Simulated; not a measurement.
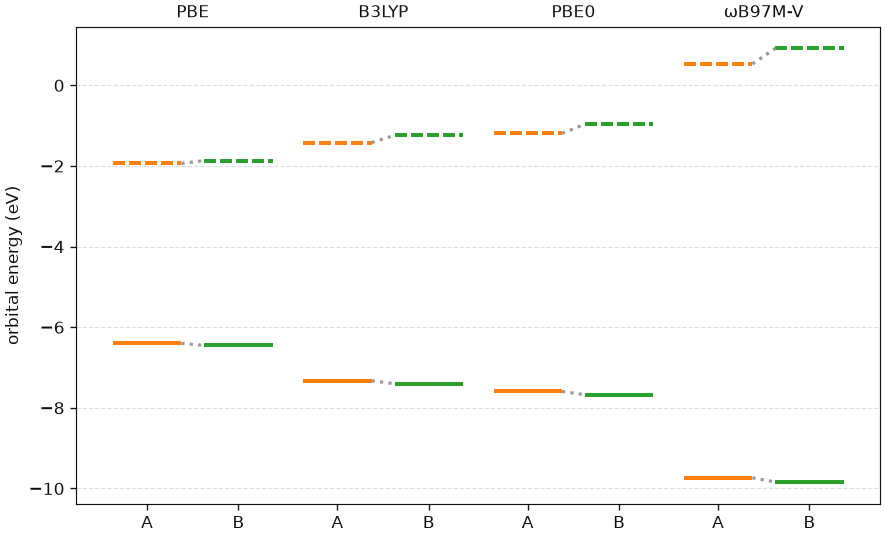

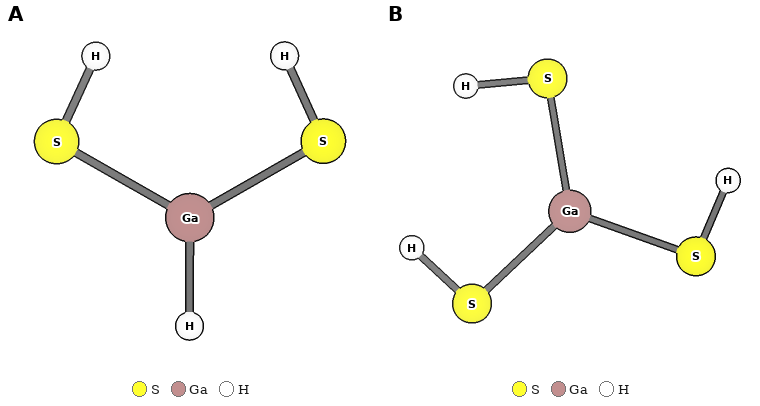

One change: A, GaH₃S₂ (SMILES [SH][GaH][SH]), becomes B, GaH₃S₃ (SMILES [SH][Ga]([SH])[SH]). H on Ga is replaced by SH. HOMO (solid) and LUMO (dashed) computed in def2-TZVPP at PBE0-D4/def2-TZVP geometries, both minima by their frequencies, gas phase. Empty levels above zero depend strongly on the basis.

What does the change do to HOMO and LUMO?

PBE: the HOMO falls by 0.05 eV, the LUMO rises by 0.07 eV, and the separation goes from 4.46 to 4.59 eV. B3LYP: the HOMO falls by 0.07 eV, the LUMO rises by 0.18 eV, and the separation goes from 5.91 to 6.16 eV. PBE0: the HOMO falls by 0.08 eV, the LUMO rises by 0.23 eV, and the separation goes from 6.40 to 6.71 eV. ωB97M-V: the HOMO falls by 0.10 eV, the LUMO rises by 0.39 eV, and the separation goes from 10.27 to 10.76 eV.

Do the functionals agree on the effect?

They agree on the direction for both levels; the HOMO shift lies between −0.10 and −0.05 eV and the LUMO shift between 0.07 and 0.39 eV, while the separations themselves differ by up to 6.2 eV between functionals.
